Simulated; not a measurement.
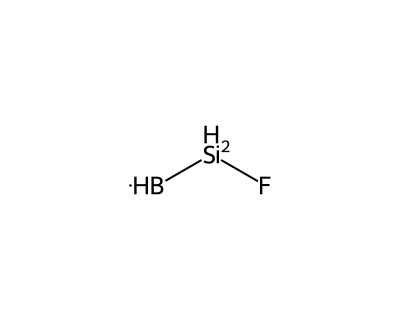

The picture comes from a calculation with the program.

A structural formula. Charge 0, doublet.

Transcribe the drawing into SMILES.

[BH][SiH2]F

What is the molecular formula?

BFH3Si.

An optimisation with PBE0-D4/def2-TZVP gave a structure of which point group?

Cs.

Timing: the PBE0-D4/def2-TZVP relaxation behind this (6 atoms in its input) took 14 s on 2 threads of Arm Neoverse V2. The host was shared with other jobs. The program was a development build.
